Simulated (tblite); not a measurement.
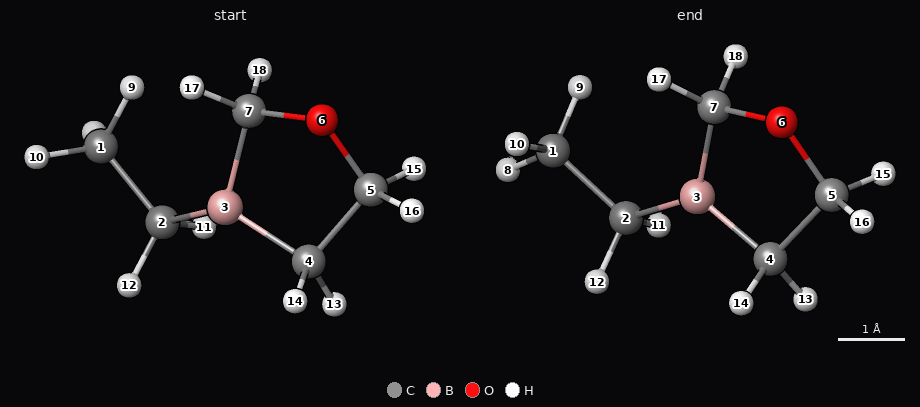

The structure of C₅H₁₁BO before (left) and after (right) a relaxation, at one scale.

The picture is a ball-and-stick view, seen at a tilt.

Method: GFN2-xTB geometry optimisation, gas phase (tblite). 

Question: Describe what moved and what it gained.

Answer: The largest move after the best rigid fit is that of H8, 0.95 Å. Largest moves by element: H 0.95 Å, B 0.36 Å, C 0.22 Å, O 0.15 Å. Some distances before and after: O6–C7 1.386 → 1.431 Å, C4–C5 1.504 → 1.539 Å, C1–H8 1.121 → 1.088 Å, C2–H11 1.128 → 1.095 Å. Among the angles between lasting bonds that change: B3–C7–H17 106.0° → 116.3°, C2–B3–C7 121.0° → 128.0°, O6–C7–H17 112.6° → 106.9°. Among other motions, torsion angles change about C1–C2 by about 35°. Over 92 geometry steps the energy falls by 13.6 kcal/mol.

A run of the GFN2-xTB geometry optimisation behind this (18 atoms in its input) took 0.82 s (wall time) on one thread of Arm Neoverse N1, with a peak memory of 0.18 GiB. The host was shared with other jobs, which can slow a run.
